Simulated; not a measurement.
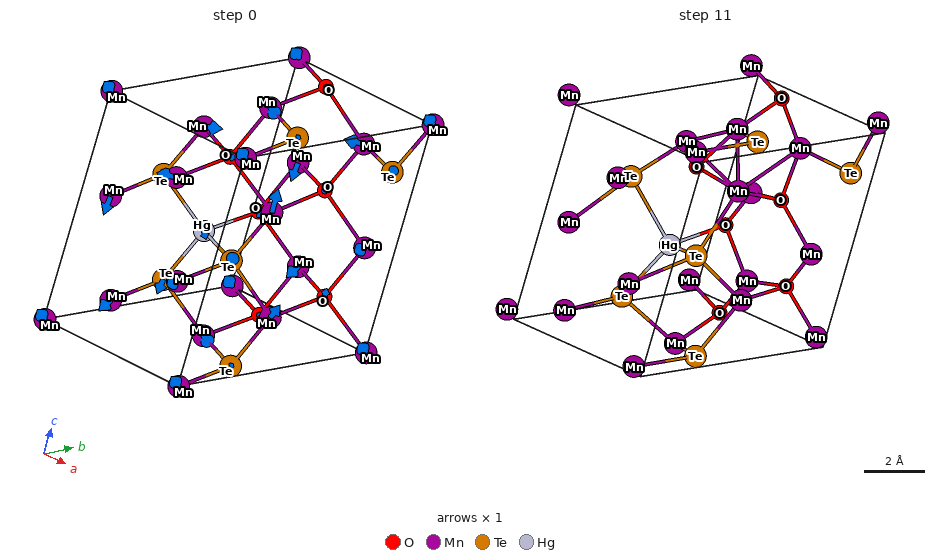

The structure of crystalline Mn9HgTe5O5 (a generated structure, set up in P1) (coarse preliminary run) before (left) and after (right) a relaxation, at one scale. The blue arrows give the displacements (the part carried along by the change of the cell is left out), at their true length.

The picture is a ball-and-stick view of the cell of the calculation, seen from a free direction.

Case: elements placed on the zinc blende lattice at random.

Theory: DFT PBEsol, scalar-relativistic, plane waves, PAW. (plane-wave cutoff 420 eV; k-point mesh 2 × 2 × 2; occupations gaussian; smearing width 0.1 eV; mesh shifted by (0.5, 0.5, 0.5); collinear spin; cell and atoms relaxed; force threshold 0.04 eV/Å; at most 50 steps)

Summarise the run.

Answer. The run was cut off at its time limit before the relaxation converged, so the last structure is only a point on the way. The energy falls by 786 meV per atom in 11 geometry steps. Largest force component: 5.4 eV/Å at the start, 0.05 eV/Å at the end. Pressure: 6.04 GPa at the start and 0.00 GPa at the end. A Mn atom moves most relative to the cell: 0.90 Å roughly along [−3 2 2]. By element the largest moves are Mn 0.90 Å, Te 0.63 Å, Hg 0.33 Å, O 0.33 Å. The drawn cell changes as follows: a 6.797 → 6.320 Å (−7.0 %), b 6.797 → 6.611 Å (−2.7 %), c 10.382 → 9.939 Å (−4.3 %), α 83.7° → 85.5°, β 70.9° → 68.8°, γ 70.5° → 69.5°; the volume changes by −15.3 %. Some distances before and after: Mn–Mn 3.934 → 2.438 Å, Mn–Mn 3.951 → 2.503 Å, Mn–Mn 3.924 → 2.601 Å, Mn–Mn 3.863 → 2.582 Å. New bonds form: Mn–Mn (3.86 → 2.58 Å), Mn–Mn (3.92 → 2.60 Å), Mn–Mn (3.93 → 2.44 Å), Mn–Mn (3.95 → 2.50 Å). Bond angles that change, for instance: O–Mn–O 109.3° → 162.1°, O–Mn–O 109.2° → 150.5°, Mn–Te–Hg 109.6° → 74.9°. The space group stays P1 (No. 1).

The PBEsol cell relaxation behind this (20 atoms in its input) was stopped at its time limit after 12 min of wall time on 4 threads of AMD EPYC 7R43 (Zen 3), with a peak memory of 2.1 GiB. The command was `dft run input.yaml --threads 4 --pin off --max-ram 9216MiB --backend cpu --events-out ev --progress --plain --runs-dir out`. The host was shared with other jobs. The program was a development build.
